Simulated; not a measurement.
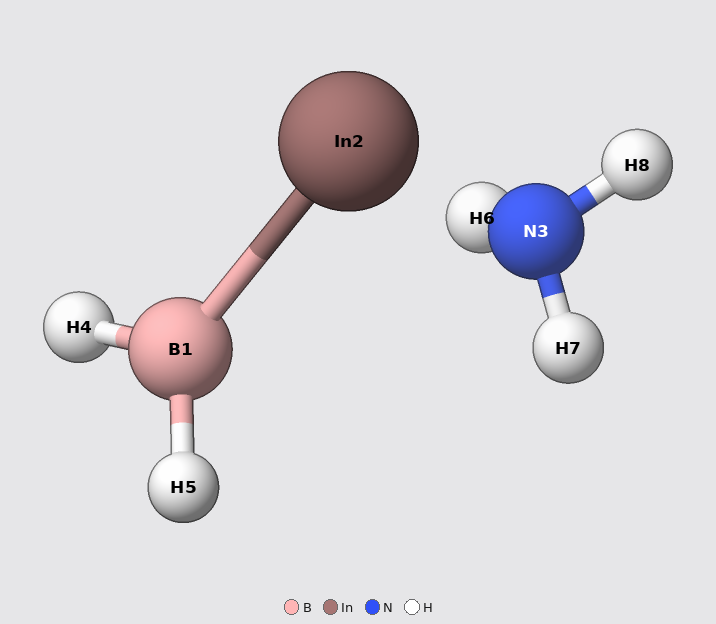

The atoms are numbered. The computed structure is the end point of a PBE0-D4/def2-TZVP optimisation. No frequency run is at hand to confirm it as a minimum.

What are the angles In2–B1–H4, H4–B1–H5, H6–N3–H7, H6–N3–H8?

```tsv
angle	degrees
In2–B1–H4	124.1
H4–B1–H5	111.8
H6–N3–H7	107.5
H6–N3–H8	108.0
```

Cost: the PBE0-D4/def2-TZVP run behind this (8 atoms in its input) needed 42 s of wall time on 2 threads of Arm Neoverse V1. The host was shared, so the time is rough. The program was a development build.
